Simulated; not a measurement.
# Single-point calculation of LaTe

- system: LaTe (Fm-3m, 2 atoms in the cell)
- method: DFT PBE, scalar-relativistic, plane waves, PAW, no spin polarisation

It belongs to a series of runs on one base structure; here: bands on a fine mesh, Fermi surface.

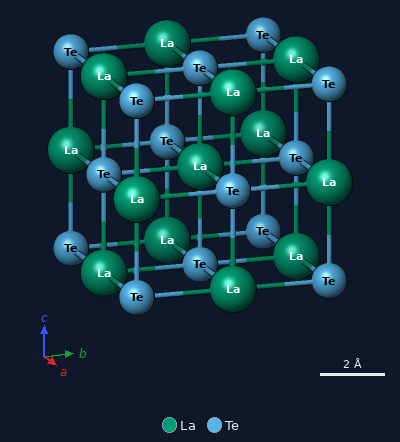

*The input geometry (ball-and-stick view of the cell 4 times as large as that of the calculation, set on its symmetry axes, seen slightly off an axis).*

### Key numbers

| quantity | value |
| --- | --- |
| outcome | converged |
| space group (tolerance 0.01 Å) | Fm-3m (225) |
| electrons treated | 27 |
| free energy | −13233.2202 eV |
| Fermi energy | 11.666 eV |
| gap on the k-point mesh | none (metallic) |
| pressure | 1.78 GPa |
| largest force (length of the vector) | under 0.001 eV/Å |
| hardware | 4 threads of Intel Xeon @ 2.50GHz (Skylake/Cascade Lake), 189 GiB of memory available, shared host |
| wall time | 7 s (CPU time 18 s) |
| peak memory | 0.44 GiB |

### Input file
```yaml
crystal:
  lattice:
    - [0.0, 3.2110005518, 3.2110005518]
    - [3.2110005518, 0.0, 3.2110005518]
    - [3.2110005518, 3.2110005518, 0.0]
  atoms:
    - { symbol: La, position: [0.5, 0.5, 0.5] }
    - { symbol: Te, position: [0.0, 0.0, 0.0] }
basis:
  ecutwfc: 420
  ecutrho_ratio: 4
kpoints:
  mp_grid: { grid: [10, 10, 10] }
hamiltonian:
  xc: pbe
scf:
  occupations: { method: gaussian, width: 0.05 }
output:
  forces: true
  stress: true
  eigenvalues: true
  eigenstates:
    nscf_kmesh: { grid: [16, 16, 16] }
    de_dk: true
    e_range: [-2.5, 2.5]
  write_density: true
  write_potential: true
  elf: true
  volumetric_format: npy
```

Launched with:
```bash
dft run input.yaml --threads 4 --pin off --max-ram 9216MiB --backend cpu --events-out ev --progress --plain --runs-dir out
```

### The program's output
```
Engine: dft, x86_64-unknown-linux-gnu
Pseudopotentials: kind: paw
Pseudopotential: La, paw, valence charge 11, recommended cutoff 420 eV (normal), La.paw
Pseudopotential: Te, paw, valence charge 16, recommended cutoff 420 eV (normal), Te.paw
Functional definition: PBE
  parameter kappa = 0.804
  parameter beta = 0.06672455060314922
  exchange = pbe_x(kappa = kappa, mu = beta*pi^2/3)
  correlation = pbe_c(beta = beta)
Crystal: 2 atoms, lattice volume = 66.214 Å³
Basis set: ecut = 420 eV, 1291 PW (Γ), exchange–correlation on 64×64×64 points (8 copies of the dense FFT grid, shifted against one another)
Bands: 18, of which v1, the nominal top of the filled ones, is band 14 counted from 1 (13 counted from 0)
Symmetry: 48 space group operations
Space group: Fm-3m (ITA 225), of the structure as read, at distance tolerance 4.0e-5 Å
k-points: 47 of 1000
Non-local potential: La, projectors of the file, l = 0: 3, l = 1: 2, l = 2: 2, l = 3: 3
Non-local potential: Te, projectors of the file, l = 0: 2, l = 1: 2, l = 2: 2, l = 3: 2
PAW form: soft (Blöchl's): semilocal exchange-correlation on the pseudo side does not see the compensation charge
PAW one-centre angular grid: La, 590 points (default); XC on 64 Gauss nodes
PAW one-centre angular grid: Te, 590 points (default); XC on 64 Gauss nodes
Initial density: superposition of atomic densities (neutral atoms: chi_scale 0, normalization atom), corrected by the library's trained network
Initial wavefunctions: pseudopotential atomic-orbital guess
Functional: x = pbe(κ = 0.804, μ = 0.2195149727645171), c = pbe(β = 0.06672455060314922)
SCF iter   1: F=—  HF=-13233.221959 eV  |F-HF|=—  |Δ(HF+E_count)|=         —  Δρ=1.88e-3  dr2=2.33e-3  ethr=1.77e-3  ⟨swp⟩=5.9  Hψ=3963  notcnv=0
preconditioner: auto → Kerker (q_TF=auto, 2.349 Å⁻¹)  [metal: Δε(μ)=0.020 eV  Ē_g=11.078 eV  σ=0.050 eV  W_gap=0.21  n_scr=14 (ndim 8)  ℏωp=17.7 eV  f_vac=0.000  D(μ)=1.61/eV (n_scr^D=14)]
SCF iter   2: F=—  HF=-13233.220294 eV  |F-HF|=—  |Δ(HF+E_count)|=   1.67e-3  Δρ=8.23e-4  dr2=5.86e-4  ethr=8.63e-6  ⟨swp⟩=2.0  Hψ=2054  notcnv=0  defer=14
SCF iter   3: F=—  HF=-13233.220233 eV  |F-HF|=—  |Δ(HF+E_count)|=   6.05e-5  Δρ=3.09e-4  dr2=9.93e-5  ethr=2.17e-6  ⟨swp⟩=3.0  Hψ=1645  notcnv=0  defer=14
SCF iter   4: F=—  HF=-13233.220238 eV  |F-HF|=—  |Δ(HF+E_count)|=   4.65e-6  Δρ=1.45e-4  dr2=2.45e-5  ethr=3.68e-7  ⟨swp⟩=2.3  Hψ=1240  notcnv=0  defer=14
SCF iter   5: F=—  HF=-13233.220243 eV  |F-HF|=—  |Δ(HF+E_count)|=   4.74e-6  Δρ=3.82e-5  dr2=1.12e-6  ethr=9.08e-8  ⟨swp⟩=2.0  Hψ=1045  notcnv=0  defer=14
SCF iter   6: F=—  HF=-13233.220243 eV  |F-HF|=—  |Δ(HF+E_count)|=   1.10e-7  Δρ=1.06e-5  dr2=7.97e-8  ethr=4.15e-9  ⟨swp⟩=2.0  Hψ=1471  notcnv=0  defer=14
SCF iter   7: F=—  HF=-13233.220243 eV  |F-HF|=—  |Δ(HF+E_count)|=   7.27e-9  Δρ=2.34e-6  dr2=2.61e-9  ethr=2.95e-10  ⟨swp⟩=2.0  Hψ=1472  notcnv=0  defer=14
SCF iter   8: F=—  HF=-13233.220243 eV  |F-HF|=—  |Δ(HF+E_count)|=   2.44e-9  Δρ=2.93e-7  dr2=4.40e-11  ethr=9.66e-12  ⟨swp⟩=2.6  Hψ=1352  notcnv=0  defer=14
SCF iter   9: F=-13233.220243 eV  HF=-13233.220243 eV  |F-HF|=0.00e0  |Δ(HF+E_count)|=  2.00e-11  Δρ=8.30e-8  dr2=2.40e-12  ethr=1.00e-12  ⟨swp⟩=7.3  Hψ=4179  notcnv=0
SCF 1 converged in 9 iterations: F = -13233.220243 eV  dr2 = 2.40e-12
  greatest PAW one-centre occupation: 0.998 electrons in one spin orbital (limit 2), on the Te atom at site 1 (counted from 0), in its partial waves of l = 2
NSCF: frozen V_eff on 145 k-points
SCF converged after 9 iterations
Free energy (F): -13233.220243 eV
Harris-Foulkes:  -13233.220243 eV  (|F-HF|=0.00e0)
Internal energy: -13233.218194 eV  (E = F + TS)
E sigma→0 (E₀):  -13233.219218 eV
Entropy (-TS):   -0.002049 eV (-1.024 meV/atom)
Fermi energy:    11.665871 eV
--- Per-component energies (eV) ---
  E_band       = -276.592200
  E_kinetic    = 373.584405
  E_local      = -1623.778667  (includes V_loc(G=0)·N_el)
  E_nonlocal   = -212.854300
  E_hartree    = 942.523731
  E_xc         = -264.244269
  E_vxc        = -252.674121  (∫ρ·V_xc dr)
  E_paw        = -10080.558601  (= ΣΔE_a)
  E_vpaw       = -445.916870  (= ΣTr[D̂ρ^β])
  E_aug_tail   = -0.000173  (compensation charges beyond the density's cutoff)
  E_ewald      = -2367.890320
  E_smearing   = -0.002049  (= −TS)
  E_closure    = 0.000000  (closes the sum)
  Σ components = -13233.220243   (vs F -13233.220243, Δ=0.00e0)
--- Forces (eV/Å), atoms counted from 1 ---
  atom   1  La     0.00000000    -0.00000000     0.00000000
  atom   2  Te    -0.00000000    -0.00000000    -0.00000000
  max |Σ_I F_I| component: 1.14e-29 eV/Å
--- Stress (GPa, compression-positive) ---
        1.782162       0.000000      -0.000000
        0.000000       1.782162       0.000000
       -0.000000      -0.000000       1.782162
  P = ⅓ Tr σ = 1.7822 GPa (17.822 kbar)
--- Band table (eV; the first three rows and the last of 47) ---
  k-point 0: bands = ["-25.8049", "-25.8049", "-25.7817", "-25.7817", "-25.7817", "-21.7940", "-5.4609", "-5.4609", "-5.4609", "-0.7069", "9.3192", "9.3192", "9.3192", "11.6277", "11.6277", "11.6277", "12.2906", "12.2906"]
  k-point 1: bands = ["-25.8049", "-25.8049", "-25.7817", "-25.7816", "-25.7816", "-21.7917", "-5.5142", "-5.4619", "-5.4619", "-0.6023", "8.8712", "9.0678", "9.0678", "11.6488", "11.7526", "11.7526", "12.5253", "12.5253"]
  k-point 2: bands = ["-25.8050", "-25.8050", "-25.7816", "-25.7815", "-25.7815", "-21.7859", "-5.6462", "-5.4648", "-5.4648", "-0.3286", "7.9971", "8.5730", "8.5730", "11.7116", "12.0647", "12.0647", "12.8271", "12.8271"]
  k-point 46: bands = ["-25.8074", "-25.8048", "-25.7815", "-25.7811", "-25.7806", "-21.7590", "-5.6968", "-5.6417", "-5.6253", "-0.0963", "7.7070", "8.0508", "8.2400", "11.6054", "12.4661", "12.9038", "12.9282", "12.9578"]
--- Fermi surface from the table of eigenstates, both spin states counted (twice the sheets' area in a run without spin) ---
  How far the three rows differ hints at the mesh's error and does not bound it.
  reading                E - E_F (eV)   area (Å⁻²)  resistivity times mean free path along x, y, z (Ω·m²), under one mean free path over the surface
  by tetrahedra               -0.0252       22.342  1.3684e-15  1.3684e-15  1.3684e-15
  by the states' slopes       -0.0227       20.505  1.4909e-15  1.4909e-15  1.4909e-15
  on every second point       -0.0308       22.275  1.3725e-15  1.3725e-15  1.3725e-15
```

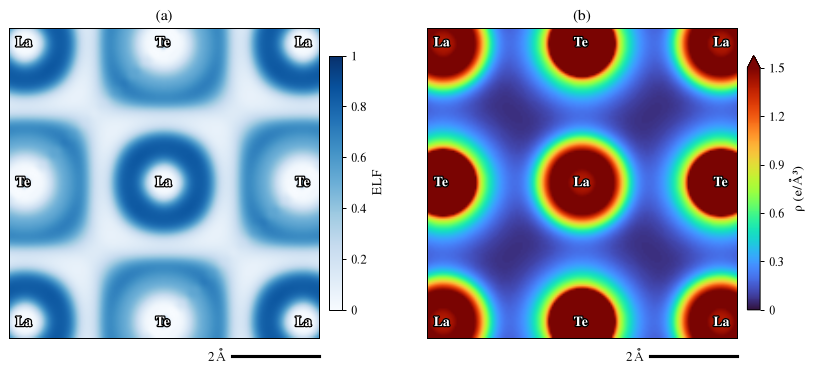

*(a) ELF; (b) valence electron density on the (001) plane of the conventional cell.*

The section cuts through La and Te sites. La–Te (3.21 Å): ρ is about 0.2 e/Å³ halfway; the ELF peaks at about 0.65 in the valence shell of Te, 1.2 Å from its nucleus, and drops to about 0.15 between the two atoms (a polar contact without a shared pair, in a metal). Away from the nuclei the density in this plane falls to 0.06 e/Å³ at its lowest. The strong features right at La lie inside the PAW spheres (semicore, d or f shells) and say nothing about bonding. The fields are those of the smooth PAW valence density.

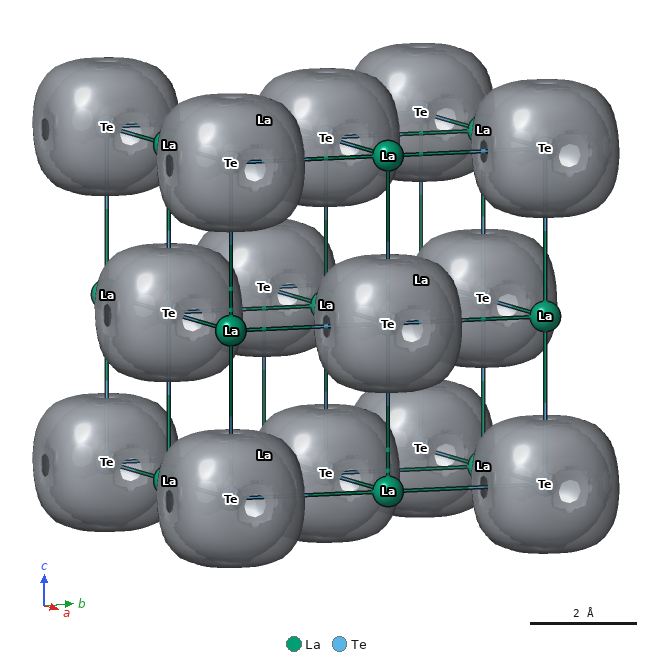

*Isosurface of the ELF at 0.65 (grey), seen slightly off an axis. Core shells and regions of very low density are left out. Sticks mark near contacts. The outline is the cell set on symmetry axes.*

Profiles from the grid: La–Te (3.21 Å): the ELF peaks at about 0.65 in the valence shell of Te, 1.2 Å from its nucleus, and drops to about 0.15 between the two atoms (a polar contact without a shared pair, in a metal).
